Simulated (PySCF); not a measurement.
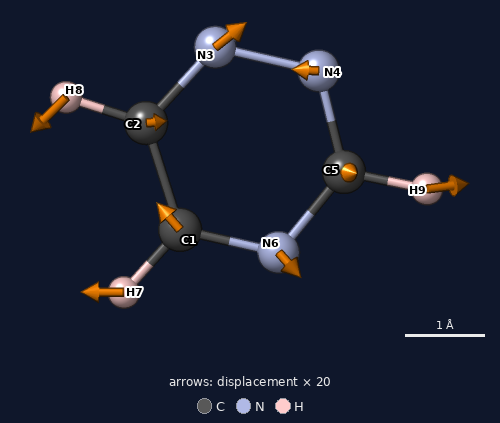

A relaxation of C3H3N3. The starting structure is drawn; orange arrows show the displacements, 20 times their true length. The two geometries are superimposed by the best rigid fit.

A ball-and-stick model, seen face on.

The start comes from GFN2-xTB. Its atoms were then displaced at random by about 0.01 Å.

Theory: PySCF 2.14.0, density-fitted response routines, PBE0-D3(BJ)/def2-SVP geometry optimisation, gas phase. 

> What did the optimiser do to the structure, and how much energy did it gain?

Over 6 geometry steps the energy falls by 2.54 kcal/mol. The largest move after the best rigid fit is that of H8, 0.034 Å. Largest moves by element: H 0.034 Å, N 0.027 Å, C 0.023 Å. Among the contacts that change: C1–N6 1.285 → 1.322 Å, N3–N4 1.350 → 1.316 Å, C2–H8 1.065 → 1.094 Å, C1–C2 1.422 → 1.398 Å. Among the angles between lasting bonds that change: C1–C2–H8 125.0° → 122.3°, N3–N4–C5 116.3° → 118.5°.

Time and hardware: the PBE0-D3(BJ)/def2-SVP geometry optimisation behind this (9 atoms in its input) took 14 s (wall time) on one thread of Intel Xeon 6975P-C, with a peak memory of 0.4 GiB. The host was shared with other jobs.
